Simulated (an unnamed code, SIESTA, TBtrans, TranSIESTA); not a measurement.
## Green-function transport: Au(111) with the stacking steps - - - -

Which level of theory is enough for the transmission of Au(111) with the stacking steps - - - -? The current runs along the third cell vector; the first and last atoms are layers of the leads.

Method: PBE, numerical atomic orbitals (DZP), PseudoDojo norm-conserving files converted to PSML; other levels are named step by step, in the first sound run; inputs show where later runs differ, in SIESTA 5.4.2, TranSIESTA 5.4.2, TBtrans 5.4.2 and the unnamed code.

## (1) The structure

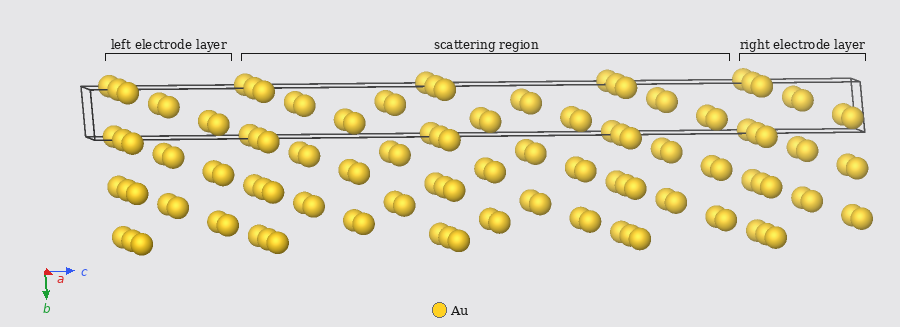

The cell as given, from the side, with the c axis across the page (gold yellow). 2×3×1 cells are drawn. Some periodic images of atoms are drawn too.

The cell holds 17 atoms: 17 Au. Cell: a = 2.949 Å, b = 2.949 Å, c = 40.928 Å, α = 90.0°, β = 90.0°, γ = 60.0°. Regions: left electrode layer, 3 atoms (3 Au); scattering region, 11 atoms (11 Au); right electrode layer, 3 atoms (3 Au). The structure's axis is c.

Coordinates:

```xyz
17
Lattice="2.9486 0.0000 0.0000 1.4743 2.5536 0.0000 0.0000 0.0000 40.9284" Properties=species:S:1:pos:R:3 pbc="T T T"
Au    0.0000    0.0000    1.2038
Au    1.4743    0.8512    3.6113
Au    2.9486    1.7024    6.0189
Au    0.0000    0.0000    8.4264
Au    1.4743    0.8512   10.8340
Au    2.9486    1.7024   13.2415
Au    1.4743    0.8512   15.6491
Au    0.0000    0.0000   18.0566
Au    2.9486    1.7024   20.4642
Au    1.4743    0.8512   22.8717
Au    2.9486    1.7024   25.2793
Au    0.0000    0.0000   27.6868
Au    1.4743    0.8512   30.0944
Au    2.9486    1.7024   32.5019
Au    0.0000    0.0000   34.9095
Au    1.4743    0.8512   37.3170
Au    2.9486    1.7024   39.7246
```

## (2) Bulk run of the lead

First the electrode alone: a periodic run of one principal layer, saved for the self-energies. Its Fermi level is the reference for all that follows.

File ELEC.fdf:

```
SystemLabel ELEC
NumberOfAtoms 3
NumberOfSpecies 1
%block ChemicalSpeciesLabel
  1 79 Au
%endblock ChemicalSpeciesLabel
LatticeConstant 1.0 Ang
%block LatticeVectors
  2.948635 0.000000 0.000000
  1.474318 2.553593 0.000000
  0.000000 0.000000 7.222652
%endblock LatticeVectors
AtomicCoordinatesFormat Ang
%block AtomicCoordinatesAndAtomicSpecies
  0.000000 0.000000 1.203775 1
  1.474318 0.851198 3.611326 1
  2.948635 1.702395 6.018877 1
%endblock AtomicCoordinatesAndAtomicSpecies
XC.Functional GGA
XC.Authors PBE
PAO.BasisSize DZP
PAO.EnergyShift 0.01 Ry
PAO.SplitNorm 0.15
Mesh.Cutoff 300 Ry
ElectronicTemperature 300 K
Spin non-polarized
MaxSCFIterations 200
SCF.MustConverge true
SCF.DM.Tolerance 0.0001
SCF.H.Tolerance 0.001 eV
SCF.Mixer.Method Pulay
SCF.Mixer.Weight 0.05
SCF.Mixer.History 10
WriteMullikenPop 1
%block kgrid.MonkhorstPack
  10 0 0 0.0
  0 10 0 0.0
  0 0 14 0.0
%endblock kgrid.MonkhorstPack
Diag.ParallelOverK true
TS.HS.Save true
TS.DE.Save true
```

The run is started by

```
OMP_NUM_THREADS=1 mpirun -n 4 siesta ELEC.fdf > dzp.lead.out
```

The log of the run:

```text
[set-up: chosen lines alone; mixer, timer, moment and ruler lines and repeats of a warning are left out throughout]
                           *  WELCOME TO SIESTA  *
reinit: Reading from file ELEC.fdf
reinit: System Label: ELEC
Semicore shell(s) with  8 electrons included in the valence for Au
%block PAO.Basis                 # Define Basis set
# WARNING: This information might be incomplete!
Au                    5                    # Species label, number of l-shells
 n=5   0   1                         # n, l, Nzeta
   2.437
   1.000
 n=6   0   2                         # n, l, Nzeta
   6.130      4.444
   1.000      1.000
 n=5   1   1                         # n, l, Nzeta
   2.867
   1.000
 n=6   1   1                         # n, l, Nzeta
   6.130
   1.000
 n=5   2   2                         # n, l, Nzeta
   4.668      3.122
   1.000      1.000
%endblock PAO.Basis
siesta: System type = bulk
initatomlists: Number of atoms, orbitals, and projectors:      3    57    75
redata: Spin configuration                          = none
redata: Mesh Cutoff                                 =   300.0000 Ry
redata: Max. number of SCF Iter                     =      200
Total number of electrons:    57.000000
siesta: k-grid: Number of k-points = 760
Attempting to read DM from file... Failed...
InitMesh: MESH = 30 x 30 x 80 = 72000
InitMesh: Mesh cutoff (required, used) =   300.000   339.069 Ry
[...]
iscf     Eharris(eV)        E_KS(eV)     FreeEng(eV)     dDmax    Ef(eV) dHmax(eV)
   scf:    1   -12069.544115   -12084.332703   -12084.337711  1.795386  0.643170 12.004225
   scf:    2   -12088.711014   -12086.561812   -12086.566583  0.102107  0.366677 10.622071
   scf:    3   -12097.850610   -12094.424525   -12094.426388  0.656159 -1.478472  0.139268
   scf:    4   -12094.395032   -12094.412785   -12094.414698  0.021450 -1.556364  0.293186
   scf:    5   -12094.431413   -12094.425797   -12094.427629  0.021847 -1.604208  0.020069
   scf:    6   -12094.425604   -12094.425710   -12094.427544  0.001255 -1.597349  0.022590
   scf:    7   -12094.425961   -12094.425860   -12094.427696  0.001782 -1.590698  0.007348
   scf:    8   -12094.425863   -12094.425864   -12094.427700  0.000583 -1.592410  0.002898
mix: Pulay -- inversion failed, > SVD [rank/size] 3 / 7
   scf:    9   -12094.425865   -12094.425864   -12094.427700  0.000133 -1.591821  0.000495
   scf:   10   -12094.425864   -12094.425864   -12094.427700  0.000023 -1.591830  0.000147
SCF Convergence by DM+H criterion
max |DM_out - DM_in|         :     0.0000232210
max |H_out - H_in|      (eV) :     0.0001470454
SCF cycle converged after 10 iterations
[...]
siesta: E_KS(eV) =           -12094.4259
[...]
Max    0.007498    constrained
[...]
siesta: Final energy (eV):
siesta:  Band Struct. =   -1877.686490
siesta:       Kinetic =    3465.733465
siesta:       Hartree =    2219.929971
siesta:         Edftu =       0.000000
siesta:       Eso     =       0.000000
siesta:    Ext. field =       0.000000
siesta:         Exch. =   -2001.146142
siesta:         Corr. =    -123.742734
siesta:     Bulk bias =       0.000000
siesta:   Exch.-corr. =   -2124.888877
siesta:  Ion-electron =   -8258.582469
siesta:       Ion-ion =   -7396.617955
siesta:       Ekinion =       0.000000
siesta: D3 dispersion =       0.000000
siesta:         Total =  -12094.425864
siesta:         Fermi =      -1.591830
[...]
WARNING: BASIS_ENTHALPY and BASIS_HARRIS_ENTHALPY files are deprecated. They will be removed in future releases.
[...]
Mulliken Atomic Populations:
Atom #   charge [q] valence [e]  Species
     1    -0.000016   19.000016  Au
     2     0.000031   18.999969  Au
     3    -0.000015   19.000015  Au
--------------------
 Total     0.000000
[...]
Job completed
Job completed
```

Wall time 13 s (4 MPI ranks of Intel Xeon Platinum 8259CL at 2.50GHz (Skylake/Cascade Lake), shared host); peak memory 0.67 GiB.

Numbers from this step:

* free energy: -12094.4277 eV
* Fermi energy: -1.592 eV
* orbitals: 57
* largest coupling past the next principal layer: 0 eV

SIESTA lists orbital radii in bohr. The longest on the lead's atoms, 6.13 bohr, is 3.24 Å, so two such orbitals overlap up to 6.49 Å; the nearest atoms of layers two apart are 9.78 Å apart. The projectors of the pseudopotentials let the Hamiltonian reach a little farther than the overlap.

The open system couples each principal layer to its neighbours alone. The stored Hamiltonian has no element past the next layer.

## (3) The junction at zero bias, case PBE, DZP

This step: PBE, numerical atomic orbitals (DZP), PseudoDojo norm-conserving files converted to PSML; open system by non-equilibrium Green functions (TranSIESTA 5.4.2).

Now the junction itself. A periodic cycle gives a start, then the density is found from Green functions with open boundaries, summed on a complex contour that starts below the deepest valence shell.

File DEV.fdf:

```
SystemLabel DEV
NumberOfAtoms 17
NumberOfSpecies 1
%block ChemicalSpeciesLabel
  1 79 Au
%endblock ChemicalSpeciesLabel
LatticeConstant 1.0 Ang
%block LatticeVectors
  2.948635 0.000000 0.000000
  1.474318 2.553593 0.000000
  0.000000 0.000000 40.928361
%endblock LatticeVectors
AtomicCoordinatesFormat Ang
%block AtomicCoordinatesAndAtomicSpecies
  0.000000 0.000000 1.203775 1
  1.474318 0.851198 3.611326 1
  2.948635 1.702395 6.018877 1
  0.000000 0.000000 8.426427 1
  1.474318 0.851198 10.833978 1
  2.948635 1.702395 13.241528 1
  1.474318 0.851198 15.649079 1
  0.000000 0.000000 18.056630 1
  2.948635 1.702395 20.464180 1
  1.474318 0.851198 22.871731 1
  2.948635 1.702395 25.279282 1
  0.000000 0.000000 27.686832 1
  1.474318 0.851198 30.094383 1
  2.948635 1.702395 32.501933 1
  0.000000 0.000000 34.909484 1
  1.474318 0.851198 37.317035 1
  2.948635 1.702395 39.724585 1
%endblock AtomicCoordinatesAndAtomicSpecies
XC.Functional GGA
XC.Authors PBE
PAO.BasisSize DZP
PAO.EnergyShift 0.01 Ry
PAO.SplitNorm 0.15
Mesh.Cutoff 300 Ry
ElectronicTemperature 300 K
Spin non-polarized
MaxSCFIterations 200
SCF.MustConverge true
SCF.DM.Tolerance 0.002
SCF.H.Tolerance 0.03 eV
TS.SCF.DM.Tolerance 0.0001
TS.SCF.H.Tolerance 2.205e-04 Ry
SCF.Mixer.Method Pulay
SCF.Mixer.Weight 0.05
SCF.Mixer.History 10
WriteMullikenPop 1
%block kgrid.MonkhorstPack
  10 0 0 0.0
  0 10 0 0.0
  0 0 2 0.0
%endblock kgrid.MonkhorstPack
%block TS.Elecs
  Left
  Right
%endblock TS.Elecs
%block TS.Elec.Left
  HS ELEC.TSHS
  DM-init bulk
  chemical-potential Left
  semi-inf-direction -A3
  electrode-position 1
  bulk true
  Eta 0.0001 eV
  Out-of-core true
  tbt.Out-of-core false
%endblock TS.Elec.Left
%block TS.Elec.Right
  HS ELEC.TSHS
  DM-init bulk
  chemical-potential Right
  semi-inf-direction +A3
  electrode-position end -1
  bulk true
  Eta 0.0001 eV
  Out-of-core true
  tbt.Out-of-core false
%endblock TS.Elec.Right
%block TS.ChemPots
  Left
  Right
%endblock TS.ChemPots
%block TS.ChemPot.Left
  mu V/2
  contour.eq
    begin
      C-Left
      T-Left
    end
%endblock TS.ChemPot.Left
%block TS.Contour.C-Left
  part circle
  from -130.0 eV + V/2 to -10 kT + V/2
  points 40
  method g-legendre
%endblock TS.Contour.C-Left
%block TS.Contour.T-Left
  part tail
  from prev to inf
  points 10
  method g-fermi
%endblock TS.Contour.T-Left
%block TS.ChemPot.Right
  mu -V/2
  contour.eq
    begin
      C-Right
      T-Right
    end
%endblock TS.ChemPot.Right
%block TS.Contour.C-Right
  part circle
  from -130.0 eV - V/2 to -10 kT - V/2
  points 40
  method g-legendre
%endblock TS.Contour.C-Right
%block TS.Contour.T-Right
  part tail
  from prev to inf
  points 10
  method g-fermi
%endblock TS.Contour.T-Right
TS.Elecs.Neglect.Principal true
TS.Contours.Eq.Pole 2.5 eV
%block TS.Contours.nEq
  neq
%endblock TS.Contours.nEq
%block TS.Contour.nEq.neq
  part line
  from -|V|/2 - 5 kT to |V|/2 + 5 kT
  delta 0.02 eV
  method mid-rule
%endblock TS.Contour.nEq.neq
Diag.ParallelOverK true
SaveElectrostaticPotential true
DM.UseSaveDM true
SolutionMethod transiesta
TS.Voltage 0 eV
TS.SCF.dQ.Converge false
TS.Contours.nEq.Eta 0.005 eV
```

The run is started by

```
OMP_NUM_THREADS=1 mpirun -n 4 siesta DEV.fdf > dzp.scf0.out
```

The log of the run:

```text
[set-up: chosen lines alone; mixer, timer, moment and ruler lines and repeats of a warning are left out throughout]
                           *  WELCOME TO SIESTA  *
reinit: Reading from file DEV.fdf
reinit: System Label: DEV
Semicore shell(s) with  8 electrons included in the valence for Au
# WARNING: This information might be incomplete!
siesta: System type = bulk
initatomlists: Number of atoms, orbitals, and projectors:     17   323   425
redata: Spin configuration                          = none
redata: Mesh Cutoff                                 =   300.0000 Ry
redata: Max. number of SCF Iter                     =      200
Total number of electrons:   323.000000
siesta: k-grid: Number of k-points = 116
Electrode: Left has very few k-points in the semi-infinite direction, at least 20 is recommended.
ts: Voltage                                         =    0.0000 Volts
ts: Electronic temperature                          =  300.000000 K
ts: Solution method                                 =    BTD
ts:           >> Electrodes <<
ts: >> Left
ts:   Semi-infinite direction for electrode         = negative wrt. E3
ts:   Chemical shift                                =    0.000000 eV
ts:   Electronic temperature                        =  300.000000 K
ts:   Bulk H, S in electrode region                 =    T
ts: >> Right
ts:   Semi-infinite direction for electrode         = positive wrt. E3
ts:   Chemical shift                                =    0.000000 eV
ts:   Electronic temperature                        =  300.000000 K
ts:   Bulk H, S in electrode region                 =    T
ts:            >> Residual contour <<
ts:    Number of poles                              =   16
ts:          >> Equilibrium contour <<
 Left principal cell is perfect!
 Right principal cell is perfect!
Attempting to read DM, EDM from TSDE file... Failed...
Attempting to read DM from file... Failed...
transiesta: Initialization run using siesta
InitMesh: MESH = 30 x 30 x 432 = 388800
InitMesh: Mesh cutoff (required, used) =   300.000   307.908 Ry
[...]
iscf     Eharris(eV)        E_KS(eV)     FreeEng(eV)     dDmax    Ef(eV) dHmax(eV)
   scf:    1   -68393.462987   -68477.675496   -68477.705721  1.844499  0.643370 14.913083
   scf:    2   -68429.557997   -68467.394498   -68467.418641  0.174261  0.426151105.466125
   scf:    3   -68440.530561   -68454.632573   -68454.655640  0.020790  0.489955127.738593
   scf:    4   -68492.575318   -68510.705869   -68510.726450  0.387600 -0.945516 43.386657
   scf:    5   -68498.520910   -68512.496175   -68512.510685  0.463932 -2.801917 92.086739
   scf:    6   -68533.670802   -68524.146143   -68524.160680  0.045487 -2.711544 63.103645
   scf:    7   -68537.646539   -68532.326203   -68532.339971  0.075836 -2.767511 32.200724
   scf:    8   -68535.211557   -68533.978866   -68533.992605  0.021936 -2.749211 19.710649
   scf:    9   -68534.780860   -68534.407181   -68534.420989  0.006319 -2.742972 15.203096
   scf:   10   -68532.046464   -68533.352711   -68533.366415  0.013868 -2.749922 24.857127
   scf:   11   -68533.429580   -68534.867792   -68534.882491  0.039945 -2.789210  8.349178
   scf:   12   -68534.098732   -68534.854651   -68534.868660  0.021720 -2.813130  8.352462
   scf:   13   -68535.089017   -68535.047542   -68535.061876  0.011680 -2.849464  0.973779
   scf:   14   -68535.045450   -68535.049768   -68535.064157  0.002282 -2.853875  0.562376
   scf:   15   -68535.050461   -68535.050816   -68535.065156  0.001723 -2.860934  0.117367
   scf:   16   -68535.050933   -68535.050895   -68535.065233  0.000657 -2.864099  0.032149
   scf:   17   -68535.050781   -68535.050878   -68535.065223  0.000844 -2.867516  0.124197
   scf:   18   -68535.050949   -68535.050932   -68535.065268  0.000213 -2.867913  0.013444
SCF Convergence by DM+H criterion
max |DM_out - DM_in|         :     0.0002126901
max |H_out - H_in|      (eV) :     0.0134435528
SCF cycle converged after 18 iterations
[...]
*  WELCOME TO TRANSIESTA  *
[...]
transiesta: Initializing bulk DM in electrodes.
[...]
transiesta: Charge distribution, target =    323.00000
Total charge                  [Q]  :    323.00106
Device                        [D]  :    208.57806
Left                          [E1] :    56.57919
Left                 / device [C1] :     0.42231
Right                         [E2] :    56.57919
Right                / device [C2] :     0.42150
Other                         [O]  :      0.42081
Excess charge                [dQ]  :  1.05790E-03
ts-q:         D        E1        C1        E2        C2         dQ
ts-q:   208.563    56.579     0.423    56.579     0.425 -0.100E-01
[...]
iscf     Eharris(eV)        E_KS(eV)     FreeEng(eV)     dDmax    Ef(eV) dHmax(eV)
ts-scf:    1   -75864.753235   -75864.741109   -75864.741109  0.002920 -2.867913  0.648796
ts-q:   208.664    56.579     0.428    56.579     0.426  0.970E-01
ts-scf:    2   -75864.964592   -75864.940732   -75864.940732  0.011189 -2.867913  4.462699
ts-q:   208.578    56.579     0.423    56.579     0.424  0.391E-02
ts-scf:    3   -75864.402588   -75864.755570   -75864.755570  0.010168 -2.867913  0.103601
ts-q:   208.577    56.579     0.423    56.579     0.423  0.278E-02
ts-scf:    4   -75864.738493   -75864.747903   -75864.747903  0.000681 -2.867913  0.151648
ts-q:   208.577    56.579     0.423    56.579     0.423  0.205E-02
ts-scf:    5   -75864.732717   -75864.740849   -75864.740849  0.000665 -2.867913  0.073121
ts-q:   208.577    56.579     0.423    56.579     0.423  0.147E-02
ts-scf:    6   -75864.734839   -75864.738234   -75864.738234  0.000262 -2.867913  0.022884
ts-q:   208.577    56.579     0.423    56.579     0.423  0.124E-02
ts-scf:    7   -75864.726482   -75864.732504   -75864.732504  0.000185 -2.867913  0.015254
ts-q:   208.577    56.579     0.423    56.579     0.422  0.116E-02
ts-scf:    8   -75864.726185   -75864.729397   -75864.729397  0.000105 -2.867913  0.010606
ts-q:   208.577    56.579     0.423    56.579     0.422  0.933E-03
ts-scf:    9   -75864.720089   -75864.724888   -75864.724888  0.000112 -2.867913  0.007140
ts-q:   208.577    56.579     0.422    56.579     0.422  0.914E-03
ts-scf:   10   -75864.721106   -75864.723009   -75864.723009  0.000086 -2.867913  0.005998
ts-q:   208.577    56.579     0.422    56.579     0.422  0.896E-03
ts-scf:   11   -75864.720897   -75864.721965   -75864.721965  0.000111 -2.867913  0.003258
ts-q:   208.577    56.579     0.422    56.579     0.422  0.914E-03
ts-scf:   12   -75864.721861   -75864.721901   -75864.721901  0.000031 -2.867913  0.002407
SCF Convergence by DM+H criterion
max |DM_out - DM_in|         :     0.0000313436
max |H_out - H_in|      (eV) :     0.0024072069
     Q(TS) - Q(dev)          :     0.0009139662
SCF cycle converged after 12 iterations
[...]
siesta: E_KS(eV) =           -68535.0921
[...]
Max    0.053863    constrained
[...]
Max    0.053863    constrained
[...]
transiesta: Charge distribution, target =    323.00000
Total charge                  [Q]  :    323.00091
Device                        [D]  :    208.57703
Left                          [E1] :    56.57919
Left                 / device [C1] :     0.42246
Right                         [E2] :    56.57919
Right                / device [C2] :     0.42224
Other                         [O]  :      0.42081
Excess charge                [dQ]  :  9.13966E-04
[...]
siesta: Final energy (eV):
siesta:  Band Struct. =  -11052.747494
siesta:       Kinetic =   19639.255858
siesta:       Hartree =   12167.333412
siesta:         Edftu =       0.000000
siesta:       Eso     =       0.000000
siesta:    Ext. field =       0.000000
siesta:         Exch. =  -11339.861621
siesta:         Corr. =    -701.209237
siesta:     Bulk bias =       0.000000
siesta:   Exch.-corr. =  -12041.070858
siesta:  Ion-electron =  -46386.667711
siesta:       Ion-ion =  -41913.942781
siesta:       Ekinion =       0.000000
siesta: D3 dispersion =       0.000000
siesta:         Total =  -68535.092079
ts:         E-dN  =       0.000000
ts:     Band Stru =   -7151.252476
ts:       Kinetic =   12714.224941
ts:      Ion-elec =  -46791.266616
ts:         Total =  -75864.721901
siesta:         Fermi =      -2.867913
siesta: Atomic forces (eV/Ang):
siesta:      1    0.000000    0.000000    0.014230
siesta:      2   -0.000021   -0.000052    0.006469
siesta:      3    0.000021    0.000016    0.018995
siesta:      4    0.000000    0.000000   -0.011932
siesta:      5   -0.000000   -0.000001   -0.053863
siesta:      6   -0.000003   -0.000002    0.013192
siesta:      7   -0.000001   -0.000001    0.037858
siesta:      8    0.000000   -0.000000    0.010146
siesta:      9    0.000001    0.000001   -0.044518
siesta:     10    0.000004    0.000002   -0.013705
siesta:     11    0.000001    0.000001    0.049012
siesta:     12   -0.000000   -0.000000   -0.010539
siesta:     13   -0.000001   -0.000001    0.007188
siesta:     14    0.000001    0.000001    0.029282
siesta:     15   -0.000004   -0.000005   -0.032649
siesta:     16   -0.000034   -0.000044   -0.005269
siesta:     17    0.000001    0.000001   -0.014238
siesta: ----------------------------------------
siesta:    Tot   -0.000036   -0.000083   -0.000342
[...]
WARNING: BASIS_ENTHALPY and BASIS_HARRIS_ENTHALPY files are deprecated. They will be removed in future releases.
[...]
Mulliken Atomic Populations:
Atom #   charge [q] valence [e]  Species
     1    -0.000016   19.000016  Au
     2     0.000005   18.999995  Au
     3    -0.000813   19.000813  Au
     4     0.000373   18.999627  Au
     5     0.006340   18.993660  Au
     6    -0.012284   19.012284  Au
     7     0.006057   18.993943  Au
     8    -0.000102   19.000102  Au
     9     0.005914   18.994086  Au
    10    -0.012121   19.012121  Au
    11     0.006208   18.993792  Au
    12    -0.000176   19.000176  Au
    13    -0.000072   19.000072  Au
    14     0.000486   18.999514  Au
    15    -0.000707   19.000707  Au
    16     0.000010   18.999990  Au
    17    -0.000015   19.000015  Au
--------------------
 Total    -0.000914
[...]
Job completed
Job completed
```

It took 3 min on 4 MPI ranks; peak memory 0.89 GiB.

Numbers from this step:

```yaml
orbitals: 323
excess_charge_of_the_open_region: 9.14e-4 e
```

The open region is not held to a fixed charge; it ends 9.1e-4 electron over neutrality, which is small.

(Part 1 of 4 ends here.)

[Logs are printed without paths, hosts, clocks, repeated set-up lines and the standing remarks that a program may print on its own settings, such as how far it seeks lower states.]

[Hosts, paths, dates, database ids (printed as entryN), source tags and the programs' standing remarks are cut or masked in the printed files.]

[The hand estimate by Mott's formula is printed only where it lies within 25 % of the full integral.]
